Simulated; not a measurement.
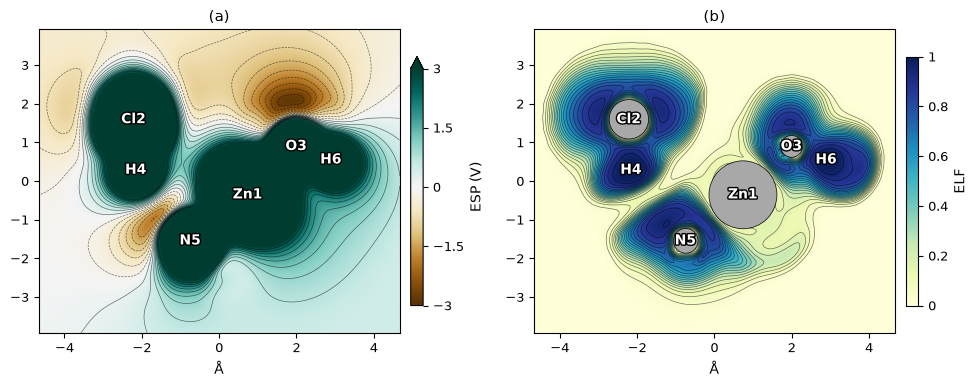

Figure. H3NOZn···HCl. (a) electrostatic potential; (b) electron localisation function on the plane of atoms Zn1, O3 and H6. Grey discs cover the atomic cores in the ELF map.

Not at a stationary point (largest force 1.0 eV/Å).

Level of theory: RKS B3LYP-D4/def2-SVP.

The calculation's input:

```
crystal:
  periodic: [false, false, false]
  atoms:
    - { symbol: Zn, position_ang: [-0.9437, 0.1796, -0.023] }
    - { symbol: Cl, position_ang: [-0.1139, -0.499, 2.3628] }
    - { symbol: O, position_ang: [-2.4576, 0.6753, -0.7175] }
    - { symbol: H, position_ang: [1.1214, -0.4859, 1.1142] }
    - { symbol: "N", position_ang: [1.2653, -0.2362, -0.1878] }
    - { symbol: H, position_ang: [-2.4392, 0.9288, -1.6395] }
    - { symbol: H, position_ang: [1.628, -1.0717, -0.6237] }
    - { symbol: H, position_ang: [1.9397, 0.5092, -0.2855] }
basis:
  gaussian: { orbitals: def2-SVP }
hamiltonian:
  xc: b3lyp
  dispersion: d4
relax:
  f_tol: 0.15
  max_steps: 25
  restrain:
    - { distance: [0, 4], at: 1.93, k: 30.0 }
    - { distance: [3, 1], at: 1.33, k: 30.0 }
    - { distance: [0, 1], at: 3.54, k: 30.0 }
    - { distance: [3, 4], at: 2.32, k: 30.0 }
output:
  orbitals: {}
```

Run with:

```sh
dft run input.yaml --threads 2 --pin off --max-ram 3072MiB --backend cpu --events-out ev --progress --plain --runs-dir out
```

The fields are those of the run's last geometry, not of the input's.

Q: What do the fields say about this system?

A: The section cuts through Zn, Cl, O, H and N sites. N5···H4 (2.31 Å): the ELF dips to about 0.10 between them. Zn–O (1.77 Å): the ELF peaks at about 0.80 in the valence shell of O, 0.6 Å from its nucleus, and is about 0.20 at the midpoint. Zn–N (1.90 Å): the ELF peaks at about 0.85 in the valence shell of N, 0.7 Å from its nucleus, and is about 0.25 at the midpoint. O–H (0.97 Å): the ELF climbs to about 1 towards the hydrogen, as it does in any bond to H (a covalent bond by its length). Cl–H (1.32 Å): the ELF climbs to about 1 towards the hydrogen. The ELF also peaks beside O3 and Cl2, away from the bonds: lone-pair regions. Outside the dense part of the complex the potential is most negative (−2.9 V) near O3.

Run time: the B3LYP-D4/def2-SVP relaxation behind this (8 atoms in its input) took 31 s (wall time) on 2 threads of Intel Xeon Platinum 8259CL (Skylake/Cascade Lake), with a peak memory of 0.22 GiB. The host was shared, so the time is rough. The program was a development build.
